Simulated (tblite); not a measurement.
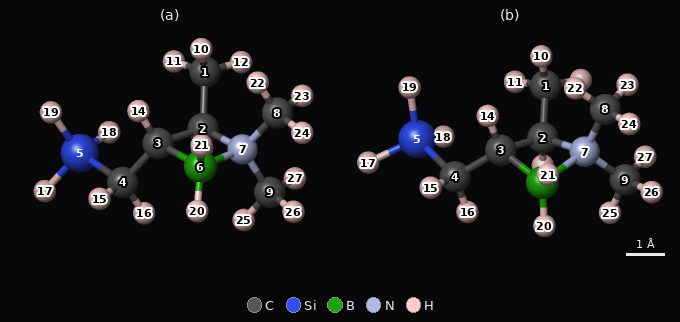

The structure of C6H18BNSi before (left) and after (right) a relaxation, at one scale.

A ball-and-stick model, seen at a tilt.

Theory: tblite 0.8.0, GFN2-xTB geometry optimisation, gas phase. 

Question: Describe what moved and what it gained.

Answer: The energy falls by 55.5 kJ/mol in 159 geometry steps. An H atom moves most after the best rigid fit: 0.96 Å. Largest moves by element: H 0.96 Å, C 0.53 Å, B 0.43 Å, Si 0.39 Å, N 0.09 Å. Among the contacts that change: B–N 1.549 → 1.664 Å, C–H 1.132 → 1.094 Å, C–N 1.484 → 1.454 Å, B–C 1.614 → 1.640 Å. Bond angles that change, for instance: C–B–H 111.6° → 119.2°, C–C–C 112.7° → 119.5°, B–N–C 112.5° → 118.7°. Among other motions, torsion angles change about C–N by about 25°, C–C by about 20°.

The GFN2-xTB geometry optimisation behind this (27 atoms in its input) took 2.9 s (wall time) on one thread of Arm Neoverse N1, with a peak memory of 0.18 GiB. The host was shared, so the time is rough.
